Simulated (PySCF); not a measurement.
Run report: BSiH$_{5}$, NMR shielding calculation

BSiH$_{5}$ (boranylsilane), SMILES B[SiH3], computed with GIAO PBE0/pcSseg-1 NMR shielding, non-relativistic, IEF-PCM acetone (PySCF 2.14.0).

The geometry comes from this level: PBE0-D3(BJ)/def2-SVP. It belongs to a series of runs on one base structure; here: solvent acetone. Figures and captions count atoms from 1; the log counts them from 0 in places.

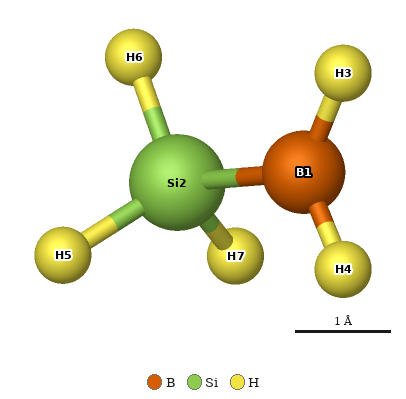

**Figure 1.** The structure (ball-and-stick view, seen at a tilt; atoms are numbered from 1 in the order of the input).

Input file
```
{"job": {"kind": "nmr", "xc": "PBE0", "basis": "pcSseg-1", "solvent": "acetone", "pop": true}, "charge": 0, "multiplicity": 1}
B      1.254931    -0.104943     0.007017
Si    -0.753387     0.068722     0.010256
H      2.004735     0.835015    -0.111152
H      1.750558    -1.200789     0.127173
H     -1.293426    -0.500934     1.288567
H     -1.269972     1.464932    -0.132533
H     -1.313978    -0.753717    -1.112292
```

The first line tells a small driver script what to run in PySCF; the rest is the geometry in Å.

Run on 1 CPU thread, shared host.

Launch command:
```bash
OMP_NUM_THREADS=1 python <driver script> task.json out
```

The program's output
```
coarse grid: 5816 points
cycle   1  E = -317.0953831640  dE = -2.780e-01  |g| = 9.417e-02  |ddm| = 2.075e+00
cycle   2  E = -317.0983587733  dE = -2.976e-03  |g| = 3.587e-02  |ddm| = 1.888e-01
cycle   3  E = -317.0986802581  dE = -3.215e-04  |g| = 1.166e-02  |ddm| = 4.919e-02
cycle   4  E = -317.0987278522  dE = -4.759e-05  |g| = 1.833e-03  |ddm| = 1.519e-02
cycle   5  E = -317.0987291111  dE = -1.259e-06  |g| = 1.628e-04  |ddm| = 2.936e-03
final grid: 50000 points
cycle   6  E = -317.1093475441  dE = -8.770e-06  |g| = 1.987e-03  |ddm| = 9.303e-03
cycle   7  E = -317.1093481073  dE = -5.633e-07  |g| = 1.450e-03  |ddm| = 3.729e-03
cycle   8  E = -317.1093488914  dE = -7.840e-07  |g| = 8.366e-05  |ddm| = 1.638e-03
cycle   9  E = -317.1093488932  dE = -1.773e-09  |g| = 1.522e-05  |ddm| = 1.170e-04
cycle  10  E = -317.1093488932  dE = -4.400e-11  |g| = 3.559e-06  |ddm| = 3.075e-05
```

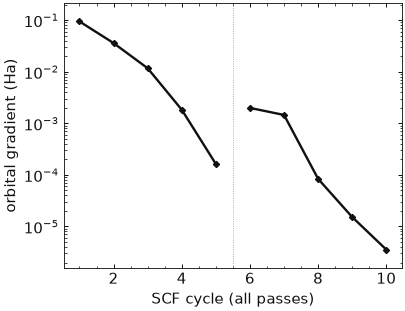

**Figure 2.** Convergence of the self-consistent field: orbital gradient against the SCF cycle. The dotted line marks the change from a coarse to the final integration grid. The first 5 cycles use a coarse grid, the final grid takes over at cycle 6, and the field converges after 10 cycles in all.

```
converged SCF energy = -317.1093488932

GIAO shielding tensors (ppm)
atom      isotropic    diamagn.    paramagn.     s11        s22        s33       span
  0 B      -17.966     196.411    -214.377   -143.590    -56.737    146.428    290.018
  1 Si     452.993     879.340    -426.347    430.431    453.503    475.046     44.615
  2 H       20.782      28.816      -8.034      8.531     26.237     27.579     19.048
  3 H       20.856      29.013      -8.157      8.296     26.440     27.830     19.534
  4 H       27.486      28.253      -0.768     24.540     26.183     31.734      7.195
  5 H       27.624      28.504      -0.880     24.924     25.665     32.284      7.359
  6 H       27.488      28.249      -0.761     24.544     26.192     31.728      7.184
```

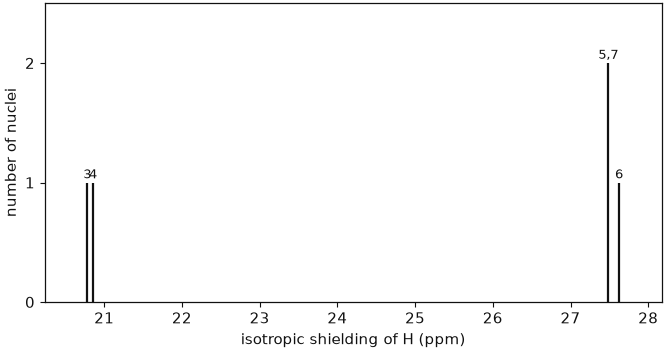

**Figure 3.** Isotropic shieldings of the hydrogen nuclei in this fixed geometry, labelled by atom number; shielding grows to the right, so chemical shift grows to the left. The least shielded is H3 (20.8 ppm), the most shielded H6 (27.6 ppm).

Summary

```tsv
quantity	value
outcome	converged
total energy	−317.109349 hartree
HOMO	−8.42 eV
LUMO	−2.29 eV
dipole moment	0.48 D
isotropic shielding, B	−18.0 ppm
isotropic shielding, Si	453.0 ppm
isotropic shielding, H	20.8 to 27.6 ppm
wall time	9.2 s
peak memory	0.34 GiB
```

Hardware: one thread of Intel Xeon at 2.5 GHz. The machine was shared with other jobs.
